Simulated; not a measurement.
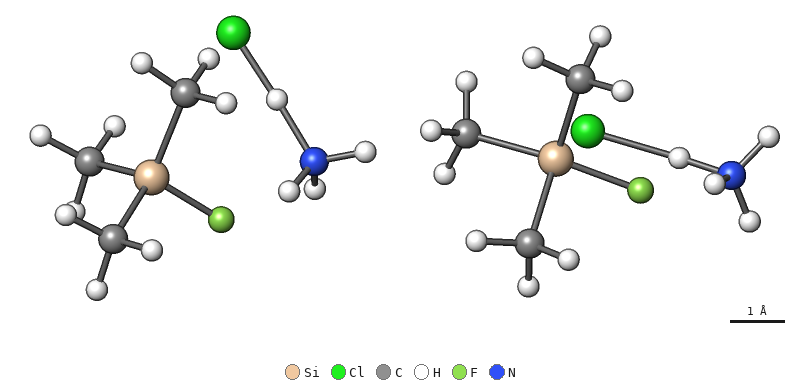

Two geometries of C₃H₁₃ClFNSi (started from a transition state, displaced along its imaginary mode), drawn at one scale. One is the start of a relaxation, the other its converged end. The picture is a ball-and-stick view, seen at a tilt.

Theory: RKS PBE0-D4/def2-TZVP. Settings: force threshold 0.005 eV/Å; at most 200 steps.

**Which one is relaxed?**

The left one is the relaxed one. Over 24 geometry steps the energy falls by 1.065 eV. Largest force component: 0.62 eV/Å at the start, 0.0048 eV/Å at the end. The largest move after the best rigid fit is that of the Cl atom, 2.02 Å. By element the largest moves are Cl 2.02 Å, H 1.37 Å, C 0.78 Å, F 0.66 Å, N 0.47 Å, Si 0.47 Å. Near-neighbour distances that change, for instance: Cl–Si 2.749 → 4.223 Å, Cl–H 1.781 → 1.489 Å, H–N 1.115 → 1.356 Å, F–Si 1.704 → 1.640 Å. Bond angles that change, for instance: C–Si–F 149.2° → 106.6°, C–Si–F 90.7° → 105.3°, C–Si–C 99.5° → 112.5°.

Cost: the PBE0-D4/def2-TZVP run behind this (20 atoms in its input) took 55 s of wall time on one NVIDIA H100 GPU, with 4 threads of AMD EPYC 7R13. The host and GPU were shared, and the program was a development build.
